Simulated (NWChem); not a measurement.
**Energy and gradient calculation, with input and output: C2H7As (part 1 of 2)**

- system: C2H7As, SMILES C[AsH]C
- method: HF/3-21G, RHF (NWChem 7.3.0)

The geometry comes from this level: PBE0-D4/def2-TZVP.

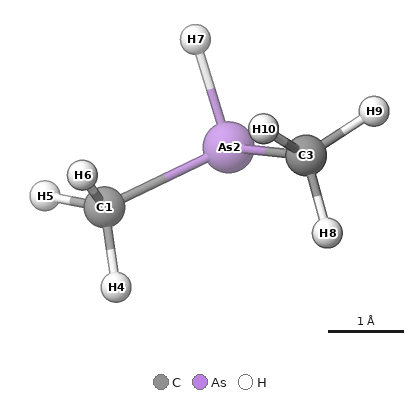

The structure (ball-and-stick view, seen at a tilt; atoms are numbered from 1 in the order of the input). Bond lengths as drawn: As–C 1.97 Å, As–H 1.53 Å and C–H 1.09 Å.

### Input
```
start input
title "C2H7As hf"
memory total 2200 mb

geometry noautosym nocenter noautoz
   C     -1.010200     0.754100    -0.784800
   As     0.477600    -0.526200    -0.933400
   C      0.706300    -0.879300     0.989500
   H     -1.916800     0.203200    -0.530500
   H     -1.163200     1.241100    -1.748400
   H     -0.821000     1.509300    -0.022100
   H      1.571400     0.535800    -1.013700
   H     -0.119200    -1.507800     1.326700
   H      1.638300    -1.422900     1.147100
   H      0.720000     0.041600     1.572400
end

basis spherical bse
   C library 3-21G
   As library 3-21G
   H library 3-21G
end

scf
   thresh 1e-08
   maxiter 80
end

task scf gradient
```

Launched with:
```bash
nwchem input.nw > input.out
```

### What the program printed
```
Northwest Computational Chemistry Package (NWChem) 7.3.0
             --------------------------------------------------------

           Job information
           ---------------

    nwchem branch   = 7.3.0
    use scalapack   = T
    input           = input.nw
    prefix          = input.
    data base       = ./input.db
    status          = startup
    nproc           =        1

           Memory information
           ------------------

    heap     =     72089598 doubles =      550.0 Mbytes
    stack    =     72089595 doubles =      550.0 Mbytes
    global   =    144179200 doubles =     1100.0 Mbytes (distinct from heap & stack)
    total    =    288358393 doubles =     2200.0 Mbytes
    verify   = yes
    hardfail = no

           Directory information
           ---------------------

  0 permanent = .
  0 scratch   = .

                                NWChem Input Module
                                -------------------

                                     C2H7As hf
                                     ---------

 Scaling coordinates for geometry "geometry" by  1.889725989
 (inverse scale =  0.529177249)

                             Geometry "geometry" -> ""
                             -------------------------

 Output coordinates in angstroms (scale by  1.889725989 to convert to a.u.)

  No.       Tag          Charge          X              Y              Z
 ---- ---------------- ---------- -------------- -------------- --------------
    1 C                    6.0000    -1.01020000     0.75410000    -0.78480000
    2 As                  33.0000     0.47760000    -0.52620000    -0.93340000
    3 C                    6.0000     0.70630000    -0.87930000     0.98950000
    4 H                    1.0000    -1.91680000     0.20320000    -0.53050000
    5 H                    1.0000    -1.16320000     1.24110000    -1.74840000
    6 H                    1.0000    -0.82100000     1.50930000    -0.02210000
    7 H                    1.0000     1.57140000     0.53580000    -1.01370000
    8 H                    1.0000    -0.11920000    -1.50780000     1.32670000
    9 H                    1.0000     1.63830000    -1.42290000     1.14710000
   10 H                    1.0000     0.72000000     0.04160000     1.57240000

      Atomic Mass
      -----------

      C                 12.000000
      As                74.921600
      H                  1.007825

 Effective nuclear repulsion energy (a.u.)     195.1080021154

            Nuclear Dipole moment (a.u.)
            ----------------------------
        X                 Y               Z
 ---------------- ---------------- ----------------
    26.1668467913   -33.0994955530   -54.5044218256

            XYZ format geometry
            -------------------
    10
 geometry
 C                    -1.01020000     0.75410000    -0.78480000
 As                    0.47760000    -0.52620000    -0.93340000
 C                     0.70630000    -0.87930000     0.98950000
 H                    -1.91680000     0.20320000    -0.53050000
 H                    -1.16320000     1.24110000    -1.74840000
 H                    -0.82100000     1.50930000    -0.02210000
 H                     1.57140000     0.53580000    -1.01370000
 H                    -0.11920000    -1.50780000     1.32670000
 H                     1.63830000    -1.42290000     1.14710000
 H                     0.72000000     0.04160000     1.57240000

 ==============================================================================
                                internuclear distances
 ------------------------------------------------------------------------------
       center one      |      center two      | atomic units |  angstroms
 ------------------------------------------------------------------------------
    2 As               |   1 C                |     3.71983  |     1.96845
    3 C                |   2 As               |     3.71970  |     1.96838
    4 H                |   1 C                |     2.06152  |     1.09091
    5 H                |   1 C                |     2.06067  |     1.09046
    6 H                |   1 C                |     2.05957  |     1.08988
    7 H                |   2 As               |     2.88497  |     1.52666
    8 H                |   3 C                |     2.06159  |     1.09095
    9 H                |   3 C                |     2.06055  |     1.09040
   10 H                |   3 C                |     2.05973  |     1.08996
 ------------------------------------------------------------------------------
                         number of included internuclear distances:          9
 ==============================================================================

 ==============================================================================
                                 internuclear angles
 ------------------------------------------------------------------------------
        center 1       |       center 2       |       center 3       |  degrees
 ------------------------------------------------------------------------------
    2 As               |   1 C                |   4 H                |   108.50
    2 As               |   1 C                |   5 H                |   109.26
    2 As               |   1 C                |   6 H                |   111.86
    4 H                |   1 C                |   5 H                |   108.36
    4 H                |   1 C                |   6 H                |   109.33
    5 H                |   1 C                |   6 H                |   109.47
    1 C                |   2 As               |   3 C                |    97.51
    1 C                |   2 As               |   7 H                |    95.34
    3 C                |   2 As               |   7 H                |    95.33
    2 As               |   3 C                |   8 H                |   108.50
    2 As               |   3 C                |   9 H                |   109.26
    2 As               |   3 C                |  10 H                |   111.86
    8 H                |   3 C                |   9 H                |   108.35
    8 H                |   3 C                |  10 H                |   109.33
    9 H                |   3 C                |  10 H                |   109.46
 ------------------------------------------------------------------------------
                            number of included internuclear angles:         15
 ==============================================================================

                      Basis "ao basis" -> "" (spherical)
                      -----
  [basis functions not shown]

 Summary of "ao basis" -> "" (spherical)
 ------------------------------------------------------------------------------
       Tag                 Description            Shells   Functions and Types
 ---------------- ------------------------------  ------  ---------------------
 C                           3-21G                   5        9   3s2p
 As                          3-21G                  10       22   5s4p1d
 H                           3-21G                   2        2   2s

                                 NWChem SCF Module
                                 -----------------

                                     C2H7As hf

  ao basis        = "ao basis"
  functions       =    54
  atoms           =    10
  closed shells   =    26
  open shells     =     0
  charge          =   0.00
  wavefunction    = RHF
  input vectors   = atomic
  output vectors  = ./input.movecs
  use symmetry    = F
  symmetry adapt  = F

 Summary of "ao basis" -> "ao basis" (spherical)
 ------------------------------------------------------------------------------
       Tag                 Description            Shells   Functions and Types
 ---------------- ------------------------------  ------  ---------------------
 C                           3-21G                   5        9   3s2p
 As                          3-21G                  10       22   5s4p1d
 H                           3-21G                   2        2   2s

 Forming initial guess at       0.0s

      Superposition of Atomic Density Guess
      -------------------------------------

 Sum of atomic energies:       -2301.77976672

      Non-variational initial energy
      ------------------------------

 Total energy =   -2303.341109
 1-e energy   =   -3596.986838
 2-e energy   =    1098.537727
 HOMO         =      -0.252352
 LUMO         =       0.089512

 Starting SCF solution at       0.3s

 ----------------------------------------------
         Quadratically convergent ROHF

 Convergence threshold     :          1.000E-08
 Maximum no. of iterations :           80
 Final Fock-matrix accuracy:          1.000E-10
 ----------------------------------------------

              iter       energy          gnorm     gmax       time
             ----- ------------------- --------- --------- --------
                 1    -2302.7814337059  4.78D-01  1.34D-01      0.6
                 2    -2302.8005501629  1.03D-01  3.12D-02      0.9
                 3    -2302.8017908070  4.17D-03  1.60D-03      1.7
                 4    -2302.8017942476  9.12D-06  3.20D-06      3.0
                 5    -2302.8017942476  2.27D-09  1.37D-09      4.8

       Final RHF  results
       ------------------

         Total SCF energy =  -2302.801794247578
      One-electron energy =  -3598.958414675767
      Two-electron energy =   1101.048618312816
 Nuclear repulsion energy =    195.108002115374

        Time for solution =      4.6s

             Final eigenvalues
             -----------------

              1
    1 -429.4722
    2  -55.9669
    3  -49.7113
    4  -49.7113
    5  -49.7106
    6  -11.1649
    7  -11.1649
    8   -7.9629
    9   -5.7884
   10   -5.7880
   11   -5.7828
   12   -2.0164
   13   -2.0162
   14   -2.0104
   15   -2.0104
   16   -2.0078
   17   -0.9873
   18   -0.9327
   19   -0.7384
   20   -0.5825
   21   -0.5782
   22   -0.5539
   23   -0.5523
   24   -0.4491
   25   -0.4349
   26   -0.3358
   27    0.1812
   28    0.1826
   29    0.2839
   30    0.2935
   31    0.3082
   32    0.3274
   33    0.3385
   34    0.3546
   35    0.3739
   36    0.6092

                       ROHF Final Molecular Orbital Analysis
                       -------------------------------------

 Vector   17  Occ=2.000000D+00  E=-9.872742D-01
              MO Center= -5.1D-02, -1.1D-01, -3.7D-02, r^2= 2.9D+00
   Bfn.  Coefficient  Atom+Function         Bfn.  Coefficient  Atom+Function
  ----- ------------  ---------------      ----- ------------  ---------------
     6      0.409791   1 C  s                37      0.409796   3 C  s
    19      0.198723   2 As s

 Vector   18  Occ=2.000000D+00  E=-9.326671D-01
              MO Center= -1.8D-01, -6.1D-02,  1.3D-01, r^2= 3.5D+00
   Bfn.  Coefficient  Atom+Function         Bfn.  Coefficient  Atom+Function
  ----- ------------  ---------------      ----- ------------  ---------------
     6      0.458565   1 C  s                37     -0.458564   3 C  s

 Vector   19  Occ=2.000000D+00  E=-7.384015D-01
              MO Center=  4.1D-01, -1.4D-01, -5.1D-01, r^2= 3.0D+00
   Bfn.  Coefficient  Atom+Function         Bfn.  Coefficient  Atom+Function
  ----- ------------  ---------------      ----- ------------  ---------------
    23      0.459448   2 As s                19      0.331224   2 As s
    15     -0.278546   2 As s                 6     -0.187335   1 C  s
    37     -0.187357   3 C  s
```

Time and hardware: the NWChem run behind this (10 atoms in its input) took 6.9 s of wall time on one thread of Intel Xeon Platinum 8488C (Sapphire Rapids). The host was shared with other jobs, which can slow a run.
